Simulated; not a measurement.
## Resistivity from frozen vibrations: Mo(100) with 4 thermally displaced layers, 2x2

Aim: the resistivity of Mo at 500 K from frozen thermal displacements between perfect leads. The measured value for the pure metal at this temperature is 10.6 µΩ cm (CRC Handbook of Chemistry and Physics, 84th ed., 2003, Electrical Resistivity of Pure Metals).

Program: an electronic-structure code. Level of theory: plane-wave DFT, PBE, PAW files; ballistic transport by layer matching (Landauer), zero bias; PAW set soft_1. Results are calculated unless marked as measured.

### 1. Set-up

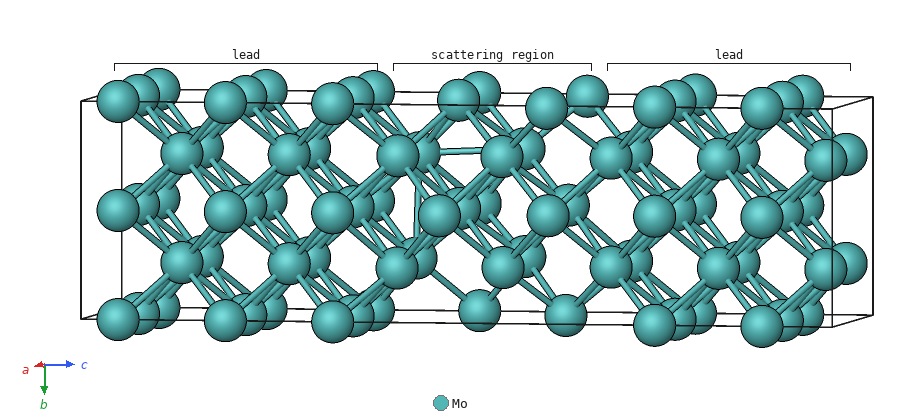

The starting structure, seen from the side, with the c axis across the page (molybdenum teal). Some periodic images of atoms are drawn too.

The cell holds 56 atoms: 56 Mo. Its edges and angles: a = 6.294 Å, b = 6.294 Å, c = 22.029 Å, α = 90.0°, β = 90.0°, γ = 90.0°. It derives from Mo. Regions: lead, 40 atoms (40 Mo); scattering region, 16 atoms (16 Mo). The structure is stacked along c, and the current runs across the ab planes.

### 2. With 4 displaced layers

Each atom of 4 layers is moved at random, by amounts drawn from a normal law 0.0619 Å wide in each direction from the Debye model (450 K) at 500 K. The layers about the cell's end stay perfect and serve as the lead. Disorder leaves little or no symmetry, which makes such runs dear. Energies from -0.05 to 0.05 eV in steps of 0.05 eV are too few for the program's thermal sum, so it prints no conductance; for a metal the transmission near the Fermi level serves, at a fraction of the cost.

File input.yaml:

```yaml
crystal:
  lattice:
    - [6.294, 0.0, 0.0]
    - [0.0, 6.294, 0.0]
    - [0.0, 0.0, 22.029]
  atoms:
    - { symbol: Mo, position: [0.0, 0.0, 0.0357142857] }
    - { symbol: Mo, position: [0.0, 0.5, 0.0357142857] }
    - { symbol: Mo, position: [0.5, 0.0, 0.0357142857] }
    - { symbol: Mo, position: [0.5, 0.5, 0.0357142857] }
    - { symbol: Mo, position: [0.25, 0.25, 0.1071428571] }
    - { symbol: Mo, position: [0.25, 0.75, 0.1071428571] }
    - { symbol: Mo, position: [0.75, 0.25, 0.1071428571] }
    - { symbol: Mo, position: [0.75, 0.75, 0.1071428571] }
    - { symbol: Mo, position: [0.0, 0.0, 0.1785714286] }
    - { symbol: Mo, position: [0.0, 0.5, 0.1785714286] }
    - { symbol: Mo, position: [0.5, 0.0, 0.1785714286] }
    - { symbol: Mo, position: [0.5, 0.5, 0.1785714286] }
    - { symbol: Mo, position: [0.25, 0.25, 0.25] }
    - { symbol: Mo, position: [0.25, 0.75, 0.25] }
    - { symbol: Mo, position: [0.75, 0.25, 0.25] }
    - { symbol: Mo, position: [0.75, 0.75, 0.25] }
    - { symbol: Mo, position: [0.0, 0.0, 0.3214285714] }
    - { symbol: Mo, position: [0.0, 0.5, 0.3214285714] }
    - { symbol: Mo, position: [0.5, 0.0, 0.3214285714] }
    - { symbol: Mo, position: [0.5, 0.5, 0.3214285714] }
    - { symbol: Mo, position: [0.2503361408, 0.2633673476, 0.3962971244] }
    - { symbol: Mo, position: [0.2449832951, 0.7470707342, 0.3913758326] }
    - { symbol: Mo, position: [0.7556008414, 0.2494488441, 0.394954986] }
    - { symbol: Mo, position: [0.7318393989, 0.7654003603, 0.3925862854] }
    - { symbol: Mo, position: [0.0066886352, 0.9986574496, 0.4632209069] }
    - { symbol: Mo, position: [0.0045527234, 0.5081055921, 0.4637168509] }
    - { symbol: Mo, position: [0.4984979962, 0.0067409364, 0.4618411122] }
    - { symbol: Mo, position: [0.4851124638, 0.5038829707, 0.4624022372] }
    - { symbol: Mo, position: [0.2311215984, 0.2419972363, 0.5344009034] }
    - { symbol: Mo, position: [0.2382699164, 0.7353279503, 0.5358171936] }
    - { symbol: Mo, position: [0.7588206394, 0.2477081352, 0.5336256823] }
    - { symbol: Mo, position: [0.7537847806, 0.7570509709, 0.5348716196] }
    - { symbol: Mo, position: [0.0053544968, 0.0102522554, 0.6065615604] }
    - { symbol: Mo, position: [0.9920025264, 0.5034176685, 0.6078381606] }
    - { symbol: Mo, position: [0.5108021613, 0.9873715986, 0.6052845269] }
    - { symbol: Mo, position: [0.4917601843, 0.4829533215, 0.607497985] }
    - { symbol: Mo, position: [0.25, 0.25, 0.6785714286] }
    - { symbol: Mo, position: [0.25, 0.75, 0.6785714286] }
    - { symbol: Mo, position: [0.75, 0.25, 0.6785714286] }
    - { symbol: Mo, position: [0.75, 0.75, 0.6785714286] }
    - { symbol: Mo, position: [0.0, 0.0, 0.75] }
    - { symbol: Mo, position: [0.0, 0.5, 0.75] }
    - { symbol: Mo, position: [0.5, 0.0, 0.75] }
    - { symbol: Mo, position: [0.5, 0.5, 0.75] }
    - { symbol: Mo, position: [0.25, 0.25, 0.8214285714] }
    - { symbol: Mo, position: [0.25, 0.75, 0.8214285714] }
    - { symbol: Mo, position: [0.75, 0.25, 0.8214285714] }
    - { symbol: Mo, position: [0.75, 0.75, 0.8214285714] }
    - { symbol: Mo, position: [0.0, 0.0, 0.8928571429] }
    - { symbol: Mo, position: [0.0, 0.5, 0.8928571429] }
    - { symbol: Mo, position: [0.5, 0.0, 0.8928571429] }
    - { symbol: Mo, position: [0.5, 0.5, 0.8928571429] }
    - { symbol: Mo, position: [0.25, 0.25, 0.9642857143] }
    - { symbol: Mo, position: [0.25, 0.75, 0.9642857143] }
    - { symbol: Mo, position: [0.75, 0.25, 0.9642857143] }
    - { symbol: Mo, position: [0.75, 0.75, 0.9642857143] }
kpoints:
  mp_grid: { grid: [4, 4, 1] }
hamiltonian:
  xc: pbe
  pseudopotentials: { kind: paw, paw: { folder: soft_1 } }
scf:
  occupations: { method: fermi_dirac, width: 0.1 }
output:
  transmission: { leads: [[0, 4]], kmesh: [8, 8], e_range: [-0.05, 0.05], de: 0.05 }
  write_potential: true
  write_density: true
  volumetric_format: npy
```

Run with:

```bash
dft run input.yaml --threads 8 --pin off --max-ram 15360MiB --backend cpu --events-out ev --progress --plain --runs-dir out
```

Numbers of over 12 decimals in the logs are rounded to 6 here.

The program printed:

```text
Engine: dft, aarch64-unknown-linux-gnu
Pseudopotentials: kind: paw
Pseudopotential: Mo, paw, valence charge 14, recommended cutoff 420 eV (normal), soft_1/Mo.paw
Functional definition: PBE
  parameter kappa = 0.804
  parameter beta = 0.066725
  exchange = pbe_x(kappa = kappa, mu = beta*pi^2/3)
  correlation = pbe_c(beta = beta)
Crystal: 56 atoms, lattice volume = 872.666 Å³
Basis set: ecut = 420 eV, 17109 PW (Γ)
Bands: 471, of which v1, the nominal top of the filled ones, is band 392 counted from 1 (391 counted from 0)
Symmetry: 1 space group operations
Space group: P1 (ITA 1), of the structure as read, at distance tolerance 9.6e-5 Å
k-points: 10 of 16 (time reversal used)
Non-local potential: Mo, projectors of the file, l = 0: 3, l = 1: 2, l = 2: 2, l = 3: 1
PAW form: soft (Blöchl's): semilocal exchange-correlation on the pseudo side does not see the compensation charge
PAW one-centre angular grid: Mo, 590 points (default); XC on 64 Gauss nodes
Initial density: superposition of atomic densities (chi_scale 0.1, normalization cell)
Initial wavefunctions: pseudopotential atomic-orbital guess
Functional: x = pbe(κ = 0.804, μ = 0.219515), c = pbe(β = 0.066725)
SCF iter   1: F=—  HF=-277572.822502 eV  |F-HF|=—  |Δ(HF+E_count)|=         —  Δρ=1.06e-1  dr2=9.88e1  ethr=3.10e-3  ⟨swp⟩=4.2  Hψ=15702  notcnv=0
preconditioner: auto → Kerker (q_TF=auto, 2.680 Å⁻¹)  [metal: Δε(μ)=0.020 eV  Ē_g=4.668 eV  σ=0.100 eV  W_gap=0.05  n_scr=286 (ndim 8)  ℏωp=23.0 eV  f_vac=0.000  D(μ)=37.21/eV (n_scr^D=302)]
SCF iter   2: F=—  HF=-277547.453219 eV  |F-HF|=—  |Δ(HF+E_count)|=    2.54e1  Δρ=5.91e-2  dr2=2.88e1  ethr=3.10e-3  ⟨swp⟩=2.1  Hψ=9313  notcnv=0
SCF iter   3: F=—  HF=-277538.444105 eV  |F-HF|=—  |Δ(HF+E_count)|=    9.01e0  Δρ=7.98e-3  dr2=2.24e-1  ethr=3.10e-3  ⟨swp⟩=2.2  Hψ=8641  notcnv=0
SCF iter   4: F=—  HF=-277538.499552 eV  |F-HF|=—  |Δ(HF+E_count)|=   5.54e-2  Δρ=9.38e-4  dr2=6.77e-3  ethr=2.85e-5  ⟨swp⟩=2.9  Hψ=8823  notcnv=0
SCF iter   5: F=—  HF=-277538.499761 eV  |F-HF|=—  |Δ(HF+E_count)|=   2.09e-4  Δρ=1.64e-4  dr2=1.12e-4  ethr=8.64e-7  ⟨swp⟩=2.4  Hψ=8860  notcnv=0
SCF iter   6: F=—  HF=-277538.499788 eV  |F-HF|=—  |Δ(HF+E_count)|=   2.63e-5  Δρ=2.77e-5  dr2=5.64e-6  ethr=1.42e-8  ⟨swp⟩=2.0  Hψ=7760  notcnv=0
SCF iter   7: F=—  HF=-277538.498847 eV  |F-HF|=—  |Δ(HF+E_count)|=   9.40e-4  Δρ=4.30e-6  dr2=2.87e-7  ethr=7.20e-10  ⟨swp⟩=1.3  Hψ=4738  notcnv=0
SCF iter   8: F=-277538.498847 eV  HF=-277538.498847 eV  |F-HF|=1.74e-8  |Δ(HF+E_count)|=   6.17e-9  Δρ=8.70e-7  dr2=2.10e-8  ethr=1.28e-11  ⟨swp⟩=6.6  Hψ=10614  notcnv=0
SCF 1 converged in 8 iterations: F = -277538.498847 eV  dr2 = 2.10e-8
  greatest PAW one-centre occupation: 0.999 electrons in one spin orbital (limit 2), on the Mo atom at site 21 (counted from 0), in its partial waves of l = 0
transmission: 144 of 1428 steps passed
transmission: 288 of 1428 steps passed
[...]
transmission: 1428 of 1428 steps passed
SCF converged after 8 iterations
Free energy (F): -277538.498847 eV
Harris-Foulkes:  -277538.498847 eV  (|F-HF|=1.74e-8)
Internal energy: -277537.077563 eV  (E = F + TS)
E sigma→0 (E₀):  -277537.788205 eV
Entropy (-TS):   -1.421284 eV (-25.380 meV/atom)
Fermi energy:    21.179117 eV
--- Per-component energies (eV) ---
  E_band       = -3032.023168
  E_kinetic    = 23667.916246
  E_local      = -43109.364418  (includes V_loc(G=0)·N_el)
  E_nonlocal   = 8294.596499
  E_hartree    = 14692.786255
  E_xc         = -9882.293664
  E_vxc        = -12321.916668  (∫ρ·V_xc dr)
  E_paw        = -179862.817337  (= ΣΔE_a)
  E_vpaw       = -8948.822309  (= ΣTr[D̂ρ^β])
  E_aug_tail   = 0.002654  (compensation charges beyond the density's cutoff)
  E_ewald      = -91337.903798
  E_smearing   = -1.421284  (= −TS)
  E_closure    = 0.000000  (closes the sum)
  Σ components = -277538.498847   (vs F -277538.498847, Δ=0.00e0)
--- Band table (eV; the first three rows and the last of 10) ---
  k-point 0: bands = [... 388 lower, 21.1104, 21.1553, 21.1751, 21.1844, 21.1855, 21.2017, 21.2247, 21.2797, ... 75 higher]
  k-point 1: bands = [... 388 lower, 21.1545, 21.1713, 21.1790, 21.2453, 21.2508, 21.2727, 21.2867, 21.3010, ... 75 higher]
  k-point 2: bands = [... 388 lower, 21.1705, 21.1862, 21.2434, 21.2858, 21.2974, 21.3119, 21.3375, 21.3470, ... 75 higher]
  k-point 9: bands = [... 388 lower, 20.3151, 20.3498, 20.4169, 20.4567, 21.4150, 21.4356, 21.4725, 21.4901, ... 75 higher]
--- Transmission ---
  basis      : 349 plane waves across, 42 finite elements along
  points     : 34, standing for a mesh of 8 x 8
  energies   : 3 from -0.050000 to 0.050000 eV about the Fermi level, 0.050000 eV apart; the leads are filled to 0.000000 eV, and channels, transmission and decay are at 0.000000 eV
  crystal 0  : Mo4, at the sites [0, 4], period 1.5735 Å, over 15.73 Å; its Hamiltonian steps by up to 1.7 meV
    offset         : up to 0.0000 Å between an atom of the period and one for which it stands
    channels       : 6.781250e0 a spin
    conductance    : none, the energies end too early or step too widely for 300 K: set another output.transmission.e_range or a lower de, or, where they end at an eighth of basis.ecutwfc, a higher one
    slowest decay  : 0.0507 /Å at (0.3750, 0.5000)
  junction   : crystal 0 to crystal 0, 0.70 to 21.15 Å
    transmission   : 6.145380e0 a spin
    conductance    : none, the energies end too early or step too widely for 300 K: set another output.transmission.e_range or a lower de, or, where they end at an eighth of basis.ecutwfc, a higher one
```

It took 10 min on 8 threads of Arm Neoverse V1, shared host; peak memory 9 GiB.

Reading the cycles: dr2 is the Hartree energy of the density residual (eV), the measure of convergence; HF is the Harris–Foulkes estimate of the energy, which meets the free energy F at convergence.

This step gave:

```yaml
free_energy: -277538.4988 eV
energy_at_zero_smearing: -277537.7882 eV
fermi_energy: 21.18 eV
cell_area: 39.61 Å²
transmission_per_spin_nearest_the_fermi_level: 6.145
open_channels_per_spin_nearest_the_fermi_level: 6.781
step_of_the_lead_s_potential: 1.7 meV
```

Per spin. Transmission, zone mean against energy, zero at the Fermi level:

| energy (eV) | transmission, zone mean |
| --- | --- |
| -0.0500 | 6.00 |
| 0.0000 | 6.15 |
| 0.0500 | 6.26 |

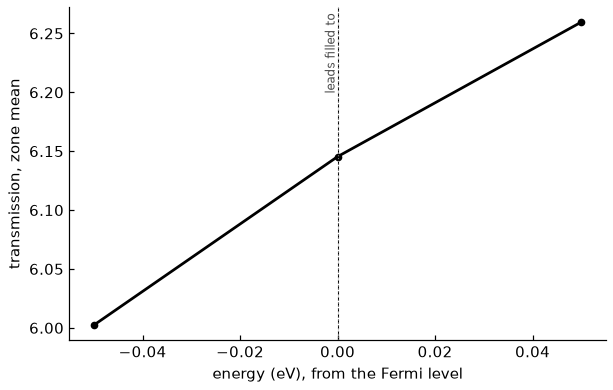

Transmission, zone mean against energy.

Per spin. The open channels, zone mean, lead by energy, zero at the Fermi level:

| energy (eV) | open channels, zone mean, lead |
| --- | --- |
| -0.0500 | 6.59 |
| 0.0000 | 6.78 |
| 0.0500 | 6.84 |

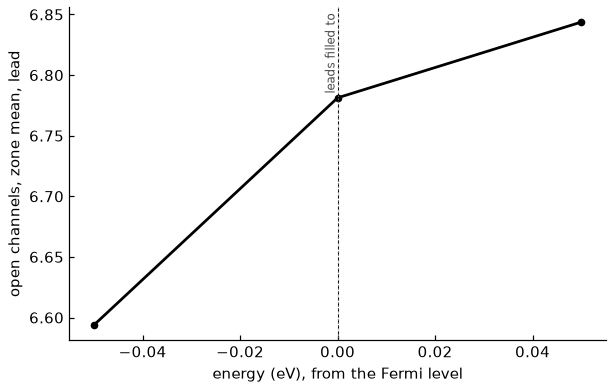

Open channels, zone mean, lead against energy.

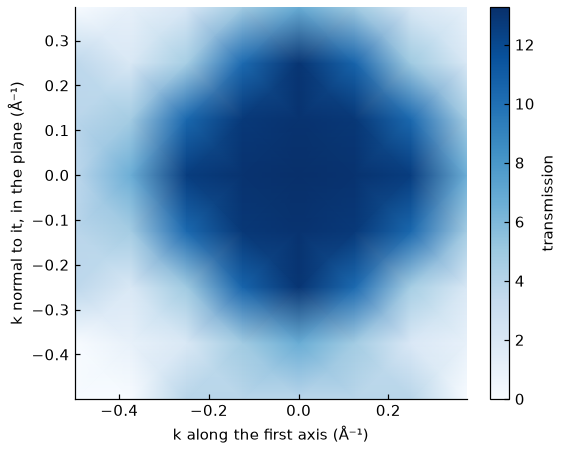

Transmission over k1 and k2. At 0.0000 eV from the Fermi level.

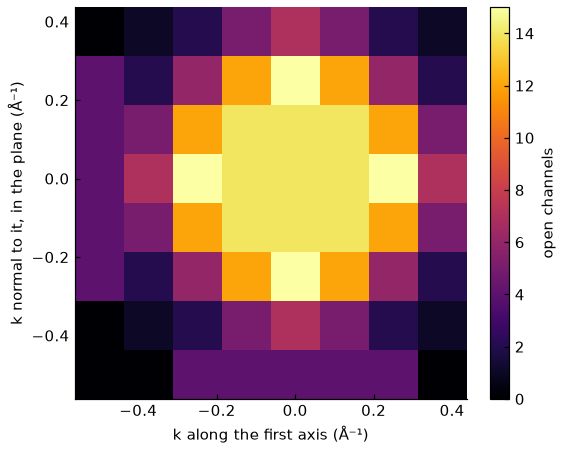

Open channels over k1 and k2. At 0.0000 eV from the Fermi level.

Over the solved energies the transmission per spin lies between 6.00 and 6.26, out of 6.74 channels of the lead on average (up to 6.84).

(Part 1 of 3 ends here.)

[Logs are printed without paths, hosts, clocks, repeated set-up lines and the standing remarks that a program may print on its own settings, such as how far it seeks lower states.]

[Hosts, paths, dates, database ids (printed as entryN), source tags and the programs' standing remarks are cut or masked in the printed files.]
